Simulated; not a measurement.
# C$_{3}$H$_{3}$NS (charge +1): geometry relaxation

System: C$_{3}$H$_{3}$NS, charge +1, multiplicity 2.
Method: HF/3-21G, UHF.

The geometry was optimised with HF/3-21G.

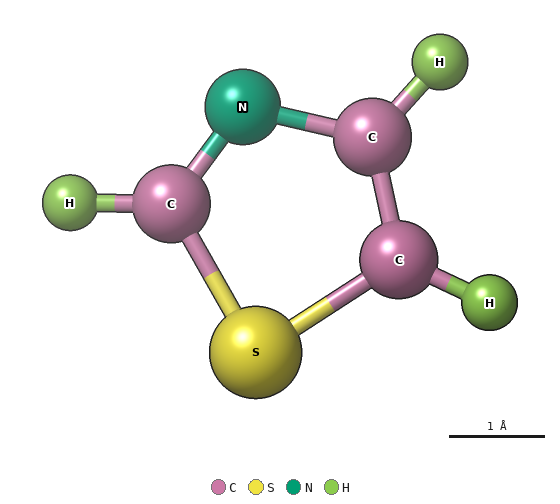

Figure 1. The starting structure (ball-and-stick view, seen on its broad side). Bond lengths as drawn: C–C 1.33 Å, C–H 1.06 Å, C–N 1.27 to 1.41 Å and C–S 1.80 to 1.82 Å.

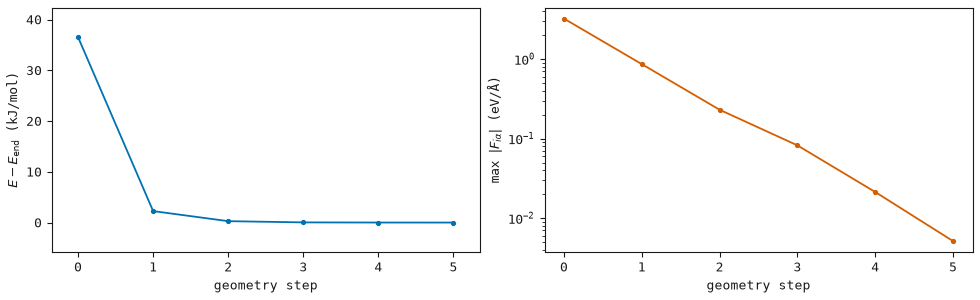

Figure 2. Progress of the relaxation, step by step (the first geometry is step 0 here and step 1 in the log).

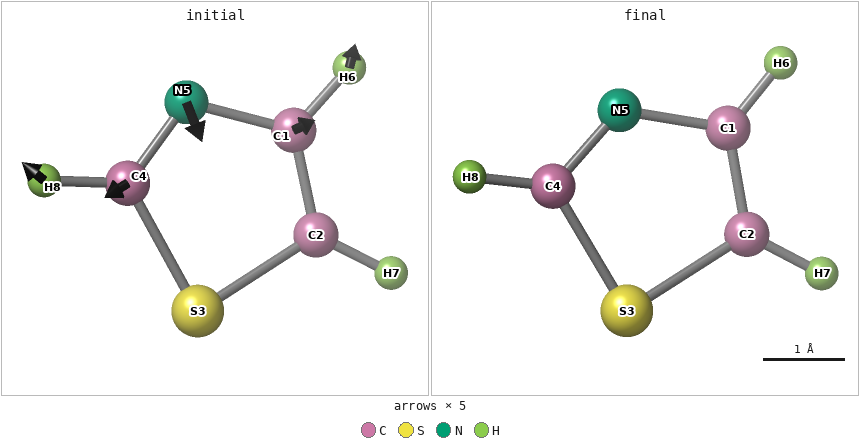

Figure 3. Before (left) and after (right) the relaxation, at one scale (ball-and-stick view, seen at a tilt). The black arrows give the displacements, magnified 5 times. Over 5 geometry steps the energy falls by 36.5 kJ/mol. The largest force component goes from 3.2 to 0.0051 eV/Å. The largest move after the best rigid fit is that of N5, 0.11 Å. Largest moves by element: N 0.11 Å, H 0.07 Å, C 0.07 Å, S 0.01 Å. Among the contacts that change: C2–S3 1.795 → 1.817 Å, C4–N5 1.270 → 1.284 Å, S3–C4 1.817 → 1.806 Å, C1–C2 1.332 → 1.342 Å. Among the angles that change: C1–N5–C4 112.8° → 123.2°, S3–C4–N5 114.2° → 107.0°, C2–C1–N5 115.7° → 108.5°. (Atoms are counted from 1 in the order of the input.)

The input that produced these results follows, with the program's output.

**Input**
```yaml
crystal:
  periodic: [false, false, false]
  atoms:
    - {symbol: C, position_ang: [-0.286879, 0.810227, 0.476045]}
    - {symbol: C, position_ang: [1.000062, 0.510661, 0.306698]}
    - {symbol: S, position_ang: [1.178244, -1.026290, -0.604049]}
    - {symbol: C, position_ang: [-0.636788, -1.083926, -0.650123]}
    - {symbol: N, position_ang: [-1.203787, -0.105349, -0.073196]}
    - {symbol: H, position_ang: [-0.667547, 1.666531, 0.981687]}
    - {symbol: H, position_ang: [1.847559, 1.061300, 0.638910]}
    - {symbol: H, position_ang: [-1.138663, -1.890155, -1.131772]}
basis:
  gaussian: {orbitals: 3-21G.json}
total_charge: 1
relax: {}
magnetization: {spin_polarized: true, initial_magnetization: 1}
hamiltonian: {xc: hf}
```

Command:
```bash
dft run in.yaml --threads 1 --pin off --max-ram 3480MiB --events-out events.jsonl --progress --plain --runs-dir runs
```

**What the program printed**
```
The last accepted step is kept in runs//last_step.txt (removed where the run ends without a failure and the disk answers)
Functional definition: HF
  name "HF"
  exchange = exact_x
  correlation = 0
784 factors; integrals over basis functions are off by at most 5.0e-4 eV
mean field evaluation 1: about -15344.6794 eV, gradient 2.4e1 eV
mean field evaluation 2: about -15344.9849 eV, gradient 2.4e1 eV
mean field evaluation 4: about -15348.0252 eV, gradient 2.8e0 eV
mean field evaluation 8: about -15348.2276 eV, gradient 6.6e-1 eV
mean field evaluation 16: about -15348.3146 eV, gradient 2.1e-1 eV
mean field evaluation 32: about -15348.3253 eV, gradient 2.7e-5 eV
mean field evaluation 64: about -15348.3018 eV, gradient 1.7e-1 eV
mean field evaluation 96: about -15348.3219 eV, gradient 4.0e-1 eV
mean field evaluation 128: about -15344.5809 eV, gradient 2.1e1 eV
mean field evaluation 160: about -15348.1996 eV, gradient 7.3e-1 eV
mean field evaluation 192: about -15348.3340 eV, gradient 4.1e-1 eV
mean field evaluation 224: about -15347.7033 eV, gradient 4.4e-1 eV
mean field evaluation 256: about -15347.7182 eV, gradient 8.2e-1 eV
mean field evaluation 288: about -15348.1418 eV, gradient 1.1e-1 eV
mean field evaluation 320: about -15348.3253 eV, gradient 9.1e-4 eV
mean field -15348.37461945 eV, -564.0423637630 hartree, gradient 2.1e-5 eV, S^2 0.996973; 5 other end points of the search recorded, 0 dependent functions left out
the calculation of the forces begins
reference -15348.37461945 eV, -564.0423637630 hartree; 22, 21 occupied and 33, 34 virtual orbitals, 784 factors
relax step   1: F+E_penalty+E_count = -15348.37461945 eV  Δ(F+E_penalty+E_count) = +0.000e0 eV  max|allowed force component| = 3.223e0 eV/Å  Δτ_max = 0.0000 Å  (582 SCF iters, accepted)
these checks for a lower state are left out or cut short: starts, cluster_reference, orbital_swaps, neighbouring_geometries, increment
784 factors; integrals over basis functions are off by at most 5.0e-4 eV
mean field -15348.72978425 eV, -564.0554158286 hartree, gradient 1.9e-5 eV, S^2 1.007311; 1 other end points of the search recorded, 0 dependent functions left out
the calculation of the forces begins
reference -15348.72978425 eV, -564.0554158286 hartree; 22, 21 occupied and 33, 34 virtual orbitals, 784 factors
relax step   2: F+E_penalty+E_count = -15348.72978425 eV  Δ(F+E_penalty+E_count) = -3.552e-1 eV  max|allowed force component| = 8.629e-1 eV/Å  Δτ_max = 0.0779 Å  (133 SCF iters, accepted)
these checks for a lower state are left out or cut short: starts, cluster_reference, orbital_swaps, neighbouring_geometries, increment
784 factors; integrals over basis functions are off by at most 5.0e-4 eV
mean field evaluation 352: about -15348.7503 eV, gradient 1.9e-5 eV
mean field -15348.75031689 eV, -564.0561703890 hartree, gradient 1.9e-5 eV, S^2 1.025415; 1 other end points of the search recorded, 0 dependent functions left out
the calculation of the forces begins
reference -15348.75031689 eV, -564.0561703890 hartree; 22, 21 occupied and 33, 34 virtual orbitals, 784 factors
relax step   3: F+E_penalty+E_count = -15348.75031689 eV  Δ(F+E_penalty+E_count) = -2.053e-2 eV  max|allowed force component| = 2.303e-1 eV/Å  Δτ_max = 0.0242 Å  (149 SCF iters, accepted)
these checks for a lower state are left out or cut short: starts, cluster_reference, orbital_swaps, neighbouring_geometries, increment
784 factors; integrals over basis functions are off by at most 5.0e-4 eV
mean field -15348.75283012 eV, -564.0562627486 hartree, gradient 1.7e-5 eV, S^2 1.032521; 1 other end points of the search recorded, 0 dependent functions left out
the calculation of the forces begins
reference -15348.75283012 eV, -564.0562627486 hartree; 22, 21 occupied and 33, 34 virtual orbitals, 784 factors
relax step   4: F+E_penalty+E_count = -15348.75283012 eV  Δ(F+E_penalty+E_count) = -2.513e-3 eV  max|allowed force component| = 8.214e-2 eV/Å  Δτ_max = 0.0132 Å  (149 SCF iters, accepted)
these checks for a lower state are left out or cut short: starts, cluster_reference, orbital_swaps, neighbouring_geometries, increment
784 factors; integrals over basis functions are off by at most 5.0e-4 eV
mean field evaluation 384: about -15348.7531 eV, gradient 1.7e-5 eV
mean field -15348.75312630 eV, -564.0562736328 hartree, gradient 1.7e-5 eV, S^2 1.036529; 1 other end points of the search recorded, 0 dependent functions left out
the calculation of the forces begins
reference -15348.75312630 eV, -564.0562736328 hartree; 22, 21 occupied and 33, 34 virtual orbitals, 784 factors
relax step   5: F+E_penalty+E_count = -15348.75312630 eV  Δ(F+E_penalty+E_count) = -2.962e-4 eV  max|allowed force component| = 2.129e-2 eV/Å  Δτ_max = 0.0042 Å  (142 SCF iters, accepted)
these checks for a lower state are left out or cut short: starts, cluster_reference, orbital_swaps, neighbouring_geometries, increment
784 factors; integrals over basis functions are off by at most 5.0e-4 eV
mean field -15348.75317013 eV, -564.0562752437 hartree, gradient 1.6e-5 eV, S^2 1.037509; 1 other end points of the search recorded, 0 dependent functions left out
the calculation of the forces begins
reference -15348.75317013 eV, -564.0562752437 hartree; 22, 21 occupied and 33, 34 virtual orbitals, 784 factors
relax step   6: F+E_penalty+E_count = -15348.75317013 eV  Δ(F+E_penalty+E_count) = -4.383e-5 eV  max|allowed force component| = 5.139e-3 eV/Å  Δτ_max = 0.0015 Å  (150 SCF iters, accepted)
784 factors; integrals over basis functions are off by at most 5.0e-4 eV
mean field evaluation 416: about -15348.7532 eV, gradient 1.6e-5 eV
mean field evaluation 448: about -15348.1619 eV, gradient 3.9e0 eV
mean field evaluation 480: about -15345.4293 eV, gradient 1.0e1 eV
mean field evaluation 512: about -15340.3545 eV, gradient 2.6e1 eV
mean field evaluation 544: about -15347.2310 eV, gradient 2.9e0 eV
mean field evaluation 576: about -15344.0465 eV, gradient 6.6e0 eV
mean field -15348.75317013 eV, -564.0562752437 hartree, gradient 1.6e-5 eV, S^2 1.037509; 6 other end points of the search recorded, 0 dependent functions left out
the calculation of the forces begins
reference -15348.75317013 eV, -564.0562752437 hartree; 22, 21 occupied and 33, 34 virtual orbitals, 784 factors
Total energy: -15348.75317013 eV, -564.0562752437 hartree
Atom 0 at    -0.285057     0.862994     0.507353 Å, force    -0.002905     0.003071     0.001869 eV/Å
Atom 1 at     0.998333     0.522410     0.313647 Å, force     0.005139     0.001676     0.001118 eV/Å
Atom 2 at     1.170187    -1.033950    -0.608678 Å, force     0.002644    -0.003518    -0.002041 eV/Å
Atom 3 at    -0.630727    -1.144162    -0.685810 Å, force     0.002811    -0.001948    -0.001293 eV/Å
Atom 4 at    -1.096953    -0.113879    -0.077569 Å, force    -0.004640     0.000459     0.000366 eV/Å
Atom 5 at    -0.714193     1.701935     1.002362 Å, force     0.000223     0.000390     0.000142 eV/Å
Atom 6 at     1.856212     1.063756     0.640476 Å, force    -0.000543     0.000822     0.000416 eV/Å
Atom 7 at    -1.205600    -1.916104    -1.147579 Å, force    -0.002730    -0.000952    -0.000577 eV/Å
Dipole moment:    -0.415886     0.141413     0.081211 e Å
```

**Trajectory as extended XYZ (Å, eV, eV/Å), 6 frames, from step=1 to step=6**
```
8
Properties=species:S:1:pos:R:3:forces:R:3 step=1 energy=-15348.37462
C    -0.2869    0.8102    0.4760   -1.0166   2.6440   1.5623
C     1.0001    0.5107    0.3067   -0.4268  -0.4310  -0.2586
S     1.1782   -1.0263   -0.6040   -0.7843  -0.0645  -0.0435
C    -0.6368   -1.0839   -0.6501   -0.6647  -2.6062  -1.5507
N    -1.2038   -0.1053   -0.0732    3.2232   0.3589   0.2340
H    -0.6675    1.6665    0.9817   -0.0417   0.0532   0.0311
H     1.8476    1.0613    0.6389   -0.0914   0.1597   0.0943
H    -1.1387   -1.8902   -1.1318   -0.1977  -0.1140  -0.0689
8
Properties=species:S:1:pos:R:3:forces:R:3 step=2 energy=-15348.72978
C    -0.2806    0.8551    0.5027   -0.6208   0.4362   0.2548
C     0.9960    0.5247    0.3150   -0.0140  -0.3433  -0.2039
S     1.1575   -1.0295   -0.6062    0.1217  -0.0874  -0.0508
C    -0.6383   -1.1407   -0.6838   -0.1675  -0.1467  -0.0884
N    -1.1270   -0.1167   -0.0794    0.8629   0.1489   0.0940
H    -0.6773    1.7070    1.0056   -0.1701  -0.0968  -0.0585
H     1.8466    1.0730    0.6459    0.0448  -0.0085  -0.0048
H    -1.1847   -1.9299   -1.1556   -0.0571   0.0975   0.0576
8
Properties=species:S:1:pos:R:3:forces:R:3 step=3 energy=-15348.75032
C    -0.2851    0.8662    0.5093   -0.1847  -0.0996  -0.0609
C     0.9918    0.5204    0.3124    0.2303  -0.0094  -0.0030
S     1.1658   -1.0367   -0.6102    0.0168   0.0867   0.0505
C    -0.6302   -1.1435   -0.6855   -0.0962  -0.0142  -0.0076
N    -1.1033   -0.1143   -0.0778    0.1156   0.0388   0.0234
H    -0.7011    1.7105    1.0076   -0.0656  -0.0497  -0.0300
H     1.8485    1.0628    0.6398    0.0258  -0.0096  -0.0055
H    -1.1943   -1.9224   -1.1513   -0.0421   0.0570   0.0332
8
Properties=species:S:1:pos:R:3:forces:R:3 step=4 energy=-15348.75283
C    -0.2846    0.8647    0.5083   -0.0257  -0.0821  -0.0467
C     0.9978    0.5222    0.3137   -0.0023   0.0113   0.0028
S     1.1670   -1.0344   -0.6094    0.0766   0.0020   0.0052
C    -0.6306   -1.1448   -0.6859   -0.0222   0.0022  -0.0042
N    -1.0976   -0.1149   -0.0782   -0.0063   0.0744   0.0456
H    -0.7120    1.7043    1.0036   -0.0155  -0.0079  -0.0046
H     1.8554    1.0641    0.6408    0.0053  -0.0123  -0.0070
H    -1.2032   -1.9181   -1.1488   -0.0099   0.0125   0.0089
8
Properties=species:S:1:pos:R:3:forces:R:3 step=5 energy=-15348.75313
C    -0.2849    0.8632    0.5077   -0.0046  -0.0112  -0.0140
C     0.9985    0.5225    0.3130   -0.0018   0.0050   0.0173
S     1.1694   -1.0349   -0.6079    0.0213   0.0085  -0.0074
C    -0.6302   -1.1434   -0.6865   -0.0182  -0.0204   0.0077
N    -1.0969   -0.1138   -0.0775   -0.0010   0.0116   0.0009
H    -0.7151    1.7015    1.0027    0.0068   0.0055   0.0025
H     1.8564    1.0638    0.6400   -0.0004  -0.0014  -0.0025
H    -1.2052   -1.9158   -1.1473   -0.0020   0.0023  -0.0044
8
Properties=species:S:1:pos:R:3:forces:R:3 step=6 energy=-15348.75317
C    -0.2851    0.8630    0.5074   -0.0029   0.0031   0.0019
C     0.9983    0.5224    0.3136    0.0051   0.0017   0.0011
S     1.1702   -1.0339   -0.6087    0.0026  -0.0035  -0.0020
C    -0.6307   -1.1442   -0.6858    0.0028  -0.0019  -0.0013
N    -1.0970   -0.1139   -0.0776   -0.0046   0.0005   0.0004
H    -0.7142    1.7019    1.0024    0.0002   0.0004   0.0001
H     1.8562    1.0638    0.6405   -0.0005   0.0008   0.0004
H    -1.2056   -1.9161   -1.1476   -0.0027  -0.0010  -0.0006
```

**Results in brief**

```tsv
quantity	value
outcome	converged
total energy	−564.056275 hartree
basis functions	55
largest force	0.006 eV/Å
⟨S²⟩	1.038
SCF solution under orbital rotations	stable
hardware	1 thread of Arm Neoverse V2, 128 GiB of memory available, shared host
wall time	16 s
peak memory	0.15 GiB
```

**Remarks**

⟨S²⟩ is 1.04 against 0.75 for a pure state: the solution is spin-contaminated.
